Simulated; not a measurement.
## Geometry relaxation, with input and output: C$_{3}$H$_{9}$As

The run: geometry relaxation of C$_{3}$H$_{9}$As, SMILES C[As](C)C. Method and program: HF/6-31G*, RHF.

The geometry comes from this level: PBE0-D4/def2-TZVP. Figures and captions count atoms from 1; the log counts them from 0 in places.

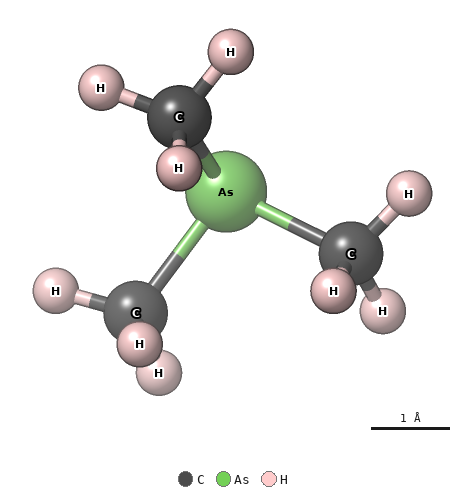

Figure 1. The input geometry (ball-and-stick view, seen at a tilt). Bond lengths as drawn: As–C 1.96 Å and C–H 1.09 Å.

## Input file
```yaml
crystal:
  periodic: [false, false, false]
  atoms:
    - {symbol: C, position_ang: [-0.578820, 1.430200, -0.712790]}
    - {symbol: As, position_ang: [0.598620, -0.138390, -0.831370]}
    - {symbol: C, position_ang: [1.408560, 0.036190, 0.950320]}
    - {symbol: C, position_ang: [-0.748800, -1.485090, -0.349960]}
    - {symbol: H, position_ang: [0.022340, 2.338700, -0.772010]}
    - {symbol: H, position_ang: [-1.142220, 1.430610, 0.222580]}
    - {symbol: H, position_ang: [-1.274840, 1.424070, -1.552920]}
    - {symbol: H, position_ang: [0.645290, 0.175720, 1.718620]}
    - {symbol: H, position_ang: [1.985860, -0.862000, 1.174550]}
    - {symbol: H, position_ang: [2.087030, 0.890550, 0.956780]}
    - {symbol: H, position_ang: [-0.256340, -2.442970, -0.176020]}
    - {symbol: H, position_ang: [-1.450900, -1.605410, -1.176320]}
    - {symbol: H, position_ang: [-1.295780, -1.192150, 0.548560]}
basis:
  gaussian: {orbitals: "6-31G*"}
relax: {f_tol: 0.002}
hamiltonian: {xc: hf}
output: {orbitals: {seedname: orbitals}}
magnetization: {spin_polarized: false}
```

Command:
```bash
dft run input.yaml --threads 1 --pin off --max-ram 3480MiB --events-out events.jsonl --progress --plain --runs-dir runs
```

## The program's output
```
The last accepted step is kept in runs//last_step.txt (removed where the run ends without a failure and the disk answers)
Functional definition: HF
  name "HF"
  exchange = exact_x
  correlation = 0
1153 factors; integrals over basis functions are off by at most 3.8e-4 eV
mean field evaluation 1: about -64019.0927 eV, gradient 2.8e1 eV
mean field evaluation 2: about -64019.1381 eV, gradient 2.8e1 eV
mean field evaluation 4: about -64021.3665 eV, gradient 2.9e0 eV
mean field evaluation 8: about -64021.3976 eV, gradient 1.8e-1 eV
mean field -64021.39771295 eV, -2352.7429706889 hartree, gradient 2.1e-5 eV, S^2 0.000000; 0 other end points of the search recorded, 0 dependent functions left out
the calculation of the forces begins
reference -64021.39771295 eV, -2352.7429706889 hartree; 30, 30 occupied and 68, 68 virtual orbitals, 1153 factors
relax step   1: F+E_penalty+E_count = -64021.39771295 eV  Δ(F+E_penalty+E_count) = +0.000e0 eV  max|allowed force component| = 2.568e-1 eV/Å  Δτ_max = 0.0000 Å  (32 SCF iters, accepted)
these checks for a lower state are left out or cut short: starts, cluster_reference, orbital_swaps, neighbouring_geometries, increment
1153 factors; integrals over basis functions are off by at most 3.8e-4 eV
mean field evaluation 16: about -64021.4063 eV, gradient 1.1e-4 eV
mean field -64021.40628916 eV, -2352.7432858588 hartree, gradient 1.7e-5 eV, S^2 0.000000; 0 other end points of the search recorded, 0 dependent functions left out
the calculation of the forces begins
reference -64021.40628916 eV, -2352.7432858588 hartree; 30, 30 occupied and 68, 68 virtual orbitals, 1153 factors
relax step   2: F+E_penalty+E_count = -64021.40628916 eV  Δ(F+E_penalty+E_count) = -8.576e-3 eV  max|allowed force component| = 2.957e-1 eV/Å  Δτ_max = 0.0656 Å  (30 SCF iters, accepted)
these checks for a lower state are left out or cut short: starts, cluster_reference, orbital_swaps, neighbouring_geometries, increment
1153 factors; integrals over basis functions are off by at most 3.8e-4 eV
mean field -64021.41385370 eV, -2352.7435638507 hartree, gradient 8.7e-6 eV, S^2 0.000000; 0 other end points of the search recorded, 0 dependent functions left out
the calculation of the forces begins
reference -64021.41385370 eV, -2352.7435638507 hartree; 30, 30 occupied and 68, 68 virtual orbitals, 1153 factors
relax step   3: F+E_penalty+E_count = -64021.41385370 eV  Δ(F+E_penalty+E_count) = -7.565e-3 eV  max|allowed force component| = 3.888e-2 eV/Å  Δτ_max = 0.0178 Å  (25 SCF iters, accepted)
these checks for a lower state are left out or cut short: starts, cluster_reference, orbital_swaps, neighbouring_geometries, increment
1153 factors; integrals over basis functions are off by at most 3.8e-4 eV
mean field -64021.41399490 eV, -2352.7435690395 hartree, gradient 1.1e-5 eV, S^2 0.000000; 0 other end points of the search recorded, 0 dependent functions left out
the calculation of the forces begins
reference -64021.41399490 eV, -2352.7435690395 hartree; 30, 30 occupied and 68, 68 virtual orbitals, 1153 factors
relax step   4: F+E_penalty+E_count = -64021.41399490 eV  Δ(F+E_penalty+E_count) = -1.412e-4 eV  max|allowed force component| = 1.715e-2 eV/Å  Δτ_max = 0.0045 Å  (24 SCF iters, accepted)
these checks for a lower state are left out or cut short: starts, cluster_reference, orbital_swaps, neighbouring_geometries, increment
1153 factors; integrals over basis functions are off by at most 3.8e-4 eV
mean field evaluation 32: about -64021.3631 eV, gradient 3.2e-1 eV
mean field -64021.41401487 eV, -2352.7435697735 hartree, gradient 6.5e-5 eV, S^2 0.000000; 0 other end points of the search recorded, 0 dependent functions left out
the calculation of the forces begins
reference -64021.41401487 eV, -2352.7435697735 hartree; 30, 30 occupied and 68, 68 virtual orbitals, 1153 factors
relax step   5: F+E_penalty+E_count = -64021.41401487 eV  Δ(F+E_penalty+E_count) = -1.997e-5 eV  max|allowed force component| = 8.829e-3 eV/Å  Δτ_max = 0.0017 Å  (21 SCF iters, accepted)
these checks for a lower state are left out or cut short: starts, cluster_reference, orbital_swaps, neighbouring_geometries, increment
1153 factors; integrals over basis functions are off by at most 3.7e-4 eV
mean field -64021.41401950 eV, -2352.7435699437 hartree, gradient 4.7e-5 eV, S^2 0.000000; 0 other end points of the search recorded, 0 dependent functions left out
the calculation of the forces begins
reference -64021.41401950 eV, -2352.7435699437 hartree; 30, 30 occupied and 68, 68 virtual orbitals, 1153 factors
relax step   6: F+E_penalty+E_count = -64021.41401950 eV  Δ(F+E_penalty+E_count) = -4.629e-6 eV  max|allowed force component| = 2.083e-3 eV/Å  Δτ_max = 0.0005 Å  (20 SCF iters, accepted)
these checks for a lower state are left out or cut short: starts, cluster_reference, orbital_swaps, neighbouring_geometries, increment
1153 factors; integrals over basis functions are off by at most 3.7e-4 eV
mean field -64021.41401964 eV, -2352.7435699489 hartree, gradient 1.6e-5 eV, S^2 0.000000; 0 other end points of the search recorded, 0 dependent functions left out
the calculation of the forces begins
reference -64021.41401964 eV, -2352.7435699489 hartree; 30, 30 occupied and 68, 68 virtual orbitals, 1153 factors
relax step   7: F+E_penalty+E_count = -64021.41401964 eV  Δ(F+E_penalty+E_count) = -1.433e-7 eV  max|allowed force component| = 1.570e-4 eV/Å  Δτ_max = 0.0000 Å  (18 SCF iters, accepted)
```

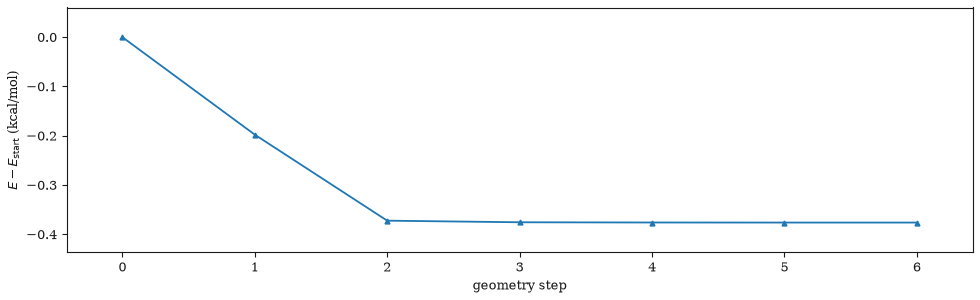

Figure 2. Progress of the relaxation, step by step (the first geometry is step 0 here and step 1 in the log).

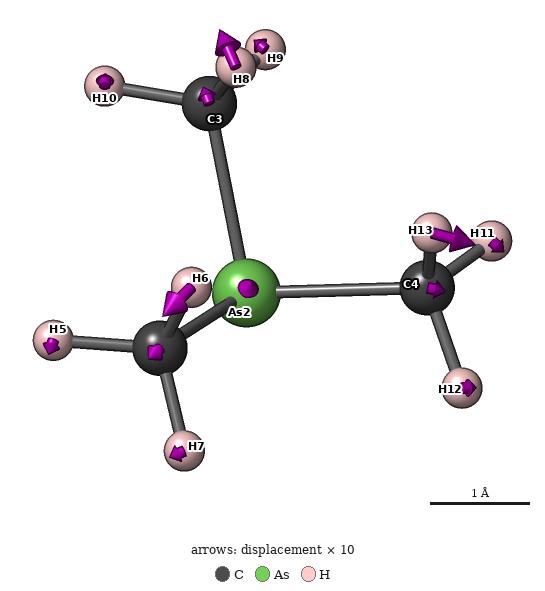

Figure 3. The starting structure with the displacements as pink arrows, magnified 10 times (ball-and-stick view, seen at a tilt). The two geometries are laid on each other by the best rigid fit. The largest moves after the best rigid fit, 0.047 Å, are those of H6, H8 and H13. Largest moves by element: H 0.047 Å, As 0.024 Å, C 0.020 Å. Among the contacts that change: C1–H5 1.091 → 1.084 Å, As2–C3 1.965 → 1.971 Å. Over 6 geometry steps the energy falls by 0.38 kcal/mol. The largest force component goes from 0.26 to 0.00016 eV/Å. (Atoms are counted from 1 in the order of the input.)

```
1153 factors; integrals over basis functions are off by at most 3.7e-4 eV
mean field -64021.41401964 eV, -2352.7435699489 hartree, gradient 1.6e-5 eV, S^2 0.000000; 1 other end points of the search recorded, 0 dependent functions left out
the calculation of the forces begins
reference -64021.41401964 eV, -2352.7435699489 hartree; 30, 30 occupied and 68, 68 virtual orbitals, 1153 factors
Total energy: -64021.41401964 eV, -2352.7435699489 hartree
Atom 0 at    -0.586628     1.447092    -0.719842 Å, force    -0.000050    -0.000060     0.000150 eV/Å
Atom 1 at     0.584665    -0.135124    -0.811951 Å, force    -0.000007     0.000005     0.000012 eV/Å
Atom 2 at     1.424132     0.036888     0.962739 Å, force    -0.000157     0.000020     0.000060 eV/Å
Atom 3 at    -0.758423    -1.502251    -0.352716 Å, force    -0.000038     0.000095     0.000131 eV/Å
Atom 4 at     0.013587     2.347707    -0.783468 Å, force    -0.000026     0.000009    -0.000054 eV/Å
Atom 5 at    -1.158105     1.469906     0.201639 Å, force     0.000054    -0.000013    -0.000074 eV/Å
Atom 6 at    -1.273094     1.440341    -1.558968 Å, force     0.000031     0.000048    -0.000019 eV/Å
Atom 7 at     0.685137     0.177183     1.744042 Å, force     0.000053    -0.000013    -0.000075 eV/Å
Atom 8 at     2.000311    -0.855386     1.180174 Å, force     0.000048     0.000034    -0.000005 eV/Å
Atom 9 at     2.101580     0.883338     0.963744 Å, force     0.000045    -0.000042     0.000006 eV/Å
Atom 10 at    -0.266085    -2.453649    -0.185806 Å, force    -0.000029    -0.000018    -0.000050 eV/Å
Atom 11 at    -1.451486    -1.622295    -1.177742 Å, force     0.000024    -0.000054    -0.000006 eV/Å
Atom 12 at    -1.315590    -1.233722     0.538177 Å, force     0.000054    -0.000011    -0.000074 eV/Å
Dipole moment:    -0.153250     0.035418     0.212825 e Å
```

## Trajectory as extended XYZ (Å, eV, eV/Å), 7 frames, from step=1 to step=7
```
13
Properties=species:S:1:pos:R:3:forces:R:3 step=1 energy=-64021.39771
C    -0.5788    1.4302   -0.7128   -0.1141   0.2370  -0.0890
As    0.5986   -0.1384   -0.8314   -0.0493   0.0115   0.0686
C     1.4086    0.0362    0.9503    0.2101   0.0102   0.1819
C    -0.7488   -1.4851   -0.3500   -0.1413  -0.2375  -0.0299
H     0.0223    2.3387   -0.7720   -0.1954  -0.1701   0.0240
H    -1.1422    1.4306    0.2226    0.1254   0.0414  -0.2568
H    -1.2748    1.4241   -1.5529    0.1285   0.0580   0.2190
H     0.6453    0.1757    1.7186    0.2334  -0.0341  -0.1665
H     1.9859   -0.8620    1.1745   -0.1190   0.2314   0.0122
H     2.0870    0.8905    0.9568   -0.1441  -0.2064   0.0666
H    -0.2563   -2.4430   -0.1760   -0.1745   0.1923  -0.0215
H    -1.4509   -1.6054   -1.1763    0.1238  -0.0170   0.2285
H    -1.2958   -1.1922    0.5486    0.1165  -0.1169  -0.2370
13
Properties=species:S:1:pos:R:3:forces:R:3 step=2 energy=-64021.40629
C    -0.5899    1.4585   -0.7276   -0.1064   0.0033   0.1723
As    0.5728   -0.1324   -0.7955    0.2128  -0.0491  -0.2957
C     1.4370    0.0368    0.9686   -0.1388   0.0263   0.1453
C    -0.7632   -1.5147   -0.3575   -0.1033   0.0508   0.1666
H     0.0087    2.3618   -0.7918    0.0207  -0.0842   0.0038
H    -1.1642    1.4854    0.1941    0.0035   0.0383  -0.0507
H    -1.2782    1.4543   -1.5671    0.0600  -0.0567   0.0275
H     0.7003    0.1773    1.7544    0.0636  -0.0037  -0.0004
H     2.0153   -0.8552    1.1885   -0.0520   0.0218  -0.0662
H     2.1162    0.8837    0.9722   -0.0551  -0.0313  -0.0596
H    -0.2728   -2.4686   -0.1901    0.0302   0.0799  -0.0167
H    -1.4582   -1.6374   -1.1824    0.0664   0.0545   0.0136
H    -1.3239   -1.2496    0.5343   -0.0017  -0.0497  -0.0397
13
Properties=species:S:1:pos:R:3:forces:R:3 step=3 energy=-64021.41385
C    -0.5871    1.4480   -0.7201   -0.0261   0.0312   0.0064
As    0.5831   -0.1348   -0.8098   -0.0032   0.0008   0.0045
C     1.4248    0.0369    0.9635    0.0128   0.0042   0.0389
C    -0.7590   -1.5031   -0.3527   -0.0291  -0.0257   0.0136
H     0.0140    2.3485   -0.7851   -0.0041  -0.0146   0.0006
H    -1.1614    1.4758    0.2004    0.0206  -0.0139  -0.0178
H    -1.2727    1.4411   -1.5605    0.0111  -0.0039   0.0098
H     0.6895    0.1774    1.7493    0.0065  -0.0041  -0.0296
H     2.0022   -0.8555    1.1796   -0.0090   0.0101  -0.0070
H     2.1032    0.8832    0.9633   -0.0102  -0.0105  -0.0045
H    -0.2658   -2.4548   -0.1871   -0.0025   0.0148  -0.0031
H    -1.4511   -1.6236   -1.1791    0.0115   0.0050   0.0086
H    -1.3197   -1.2392    0.5383    0.0217   0.0067  -0.0204
13
Properties=species:S:1:pos:R:3:forces:R:3 step=4 energy=-64021.41400
C    -0.5867    1.4472   -0.7198   -0.0113   0.0159  -0.0001
As    0.5840   -0.1350   -0.8110    0.0029  -0.0006  -0.0040
C     1.4242    0.0369    0.9629    0.0093   0.0017   0.0172
C    -0.7585   -1.5023   -0.3527   -0.0130  -0.0142   0.0038
H     0.0139    2.3478   -0.7840   -0.0023  -0.0058   0.0003
H    -1.1592    1.4719    0.2013    0.0066  -0.0049  -0.0051
H    -1.2729    1.4404   -1.5594    0.0044  -0.0011   0.0043
H     0.6866    0.1772    1.7458    0.0014  -0.0013  -0.0095
H     2.0008   -0.8554    1.1798   -0.0036   0.0045  -0.0024
H     2.1019    0.8833    0.9634   -0.0041  -0.0045  -0.0012
H    -0.2659   -2.4538   -0.1862   -0.0016   0.0059  -0.0012
H    -1.4512   -1.6226   -1.1782    0.0045   0.0016   0.0040
H    -1.3170   -1.2355    0.5382    0.0070   0.0027  -0.0061
13
Properties=species:S:1:pos:R:3:forces:R:3 step=5 energy=-64021.41402
C    -0.5868    1.4473   -0.7199    0.0021  -0.0009  -0.0025
As    0.5847   -0.1351   -0.8120   -0.0064   0.0015   0.0088
C     1.4243    0.0369    0.9630    0.0015  -0.0004  -0.0030
C    -0.7586   -1.5025   -0.3527    0.0022   0.0000  -0.0025
H     0.0135    2.3480   -0.7837   -0.0014  -0.0026   0.0005
H    -1.1584    1.4704    0.2016    0.0016  -0.0010  -0.0014
H    -1.2732    1.4406   -1.5592    0.0018  -0.0004   0.0025
H     0.6855    0.1772    1.7445    0.0006  -0.0003  -0.0022
H     2.0006   -0.8554    1.1803   -0.0020   0.0022  -0.0007
H     2.1019    0.8834    0.9639   -0.0022  -0.0021  -0.0001
H    -0.2662   -2.4540   -0.1859   -0.0011   0.0028  -0.0002
H    -1.4516   -1.6226   -1.1779    0.0018   0.0008   0.0023
H    -1.3159   -1.2342    0.5382    0.0017   0.0005  -0.0016
13
Properties=species:S:1:pos:R:3:forces:R:3 step=6 energy=-64021.41402
C    -0.5866    1.4471   -0.7199   -0.0008  -0.0007   0.0021
As    0.5847   -0.1351   -0.8119    0.0002   0.0000  -0.0002
C     1.4242    0.0369    0.9627   -0.0021   0.0002   0.0009
C    -0.7584   -1.5023   -0.3527   -0.0006   0.0013   0.0018
H     0.0136    2.3477   -0.7835    0.0004   0.0006  -0.0001
H    -1.1581    1.4699    0.2016    0.0007   0.0000  -0.0012
H    -1.2731    1.4403   -1.5590   -0.0005   0.0000  -0.0007
H     0.6851    0.1772    1.7441    0.0009  -0.0002  -0.0010
H     2.0003   -0.8554    1.1802    0.0005  -0.0006   0.0001
H     2.1016    0.8833    0.9637    0.0005   0.0006   0.0000
H    -0.2661   -2.4536   -0.1858    0.0004  -0.0007   0.0001
H    -1.4515   -1.6223   -1.1777   -0.0005  -0.0001  -0.0006
H    -1.3156   -1.2337    0.5382    0.0007  -0.0003  -0.0011
13
Properties=species:S:1:pos:R:3:forces:R:3 step=7 energy=-64021.41402
C    -0.5866    1.4471   -0.7198   -0.0001  -0.0001   0.0001
As    0.5847   -0.1351   -0.8120    0.0000   0.0000   0.0000
C     1.4241    0.0369    0.9627   -0.0002   0.0000   0.0001
C    -0.7584   -1.5023   -0.3527    0.0000   0.0001   0.0001
H     0.0136    2.3477   -0.7835    0.0000   0.0000  -0.0001
H    -1.1581    1.4699    0.2016    0.0001   0.0000  -0.0001
H    -1.2731    1.4403   -1.5590    0.0000   0.0000   0.0000
H     0.6851    0.1772    1.7440    0.0001   0.0000  -0.0001
H     2.0003   -0.8554    1.1802    0.0000   0.0000   0.0000
H     2.1016    0.8833    0.9637    0.0000   0.0000   0.0000
H    -0.2661   -2.4536   -0.1858    0.0000   0.0000  -0.0001
H    -1.4515   -1.6223   -1.1777    0.0000  -0.0001   0.0000
H    -1.3156   -1.2337    0.5382    0.0001   0.0000  -0.0001
```

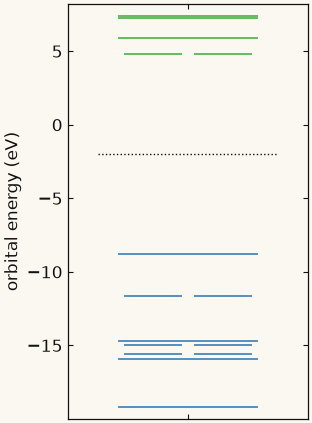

Figure 4. Orbital energies near the frontier; the dotted line parts filled from empty levels, and levels within 0.02 eV of each other stand side by side. Highest filled −8.75 eV, lowest empty 4.82 eV, 13.57 eV apart.

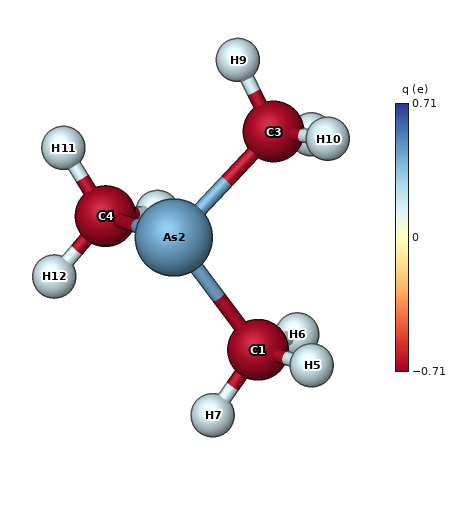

Figure 5. Mulliken charges, as the colour of each atom (ball-and-stick view, seen at a tilt; atoms are numbered from 1 in the order of the input; Mulliken charges depend strongly on the basis). By element: C −0.67, As +0.44 and H +0.17 to +0.18 e.

## Key numbers

```json
{"quantity": "outcome", "value": "converged"}
{"quantity": "total energy", "value": "−2352.743570 hartree"}
{"quantity": "basis functions", "value": "98"}
{"quantity": "largest force", "value": "0.000 eV/Å"}
{"quantity": "SCF solution under orbital rotations", "value": "stable"}
{"quantity": "HOMO", "value": "−8.75 eV"}
{"quantity": "LUMO", "value": "4.82 eV"}
{"quantity": "dipole moment", "value": "1.27 D"}
{"quantity": "hardware", "value": "1 thread of Arm Neoverse V1, 24 GiB of memory available, shared host"}
{"quantity": "wall time", "value": "27 s"}
{"quantity": "peak memory", "value": "0.21 GiB"}
```
